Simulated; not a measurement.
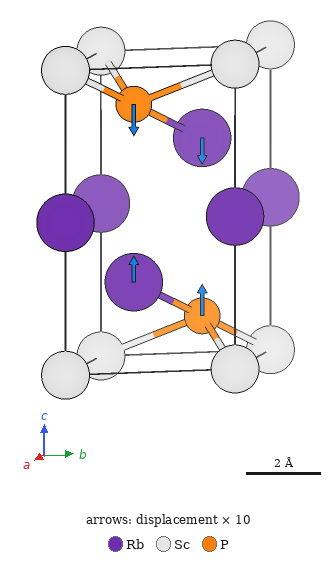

This is a relaxation of a crystal of Rb$_{3}$ScP$_{2}$ (built on the Li3LaP2-164 type type). The starting structure is drawn; blue arrows show the displacements (the part carried along by the change of the cell is left out), 10 times their true length.

The picture is a ball-and-stick view of the cell of the calculation, seen slightly off an axis.

Method: DFT, r2SCAN+rVV10, plane waves, PAW. Settings: plane-wave cutoff 500 eV; k-point mesh 6 × 6 × 4; occupations fermi dirac; smearing width 0.03 eV; no spin polarisation; cell and atoms relaxed; force threshold 0.01 eV/Å; at most 120 steps.

What did the optimiser do to the structure, and how much energy did it gain?

The largest moves relative to the cell, 0.088 Å, are those of P atoms. Largest moves by element: P 0.088 Å, Rb 0.073 Å. Sc stays in place. The drawn cell changes at constant volume: a = b 4.844 → 4.900 Å (+1.2 %), c 8.307 → 8.120 Å (−2.3 %). Near-neighbour distances that change, for instance: P–Rb 3.457 → 3.541 Å, P–Sc 3.025 → 3.079 Å, Rb–Rb 3.353 → 3.318 Å, P–Rb 3.024 → 3.039 Å. The space group stays P-3m1 (No. 164). After 4 accepted moves (5 points after the start) the energy has fallen by 4.8 meV per atom. Largest force component: 0.16 eV/Å at the start, 0.005 eV/Å at the end. The pressure goes from 0.80 to 0.00 GPa. The SCF was repeated once at an unchanged geometry on a basis and grid sized afresh for the cell, which shifted the energy by less than 0.05 meV per atom at most. The run took 2.7 min on 2 threads of Intel(R) Xeon(R) Processor @ 2.50GHz (Skylake/Cascade Lake), with other jobs on the host, peak memory 1.1 GiB.
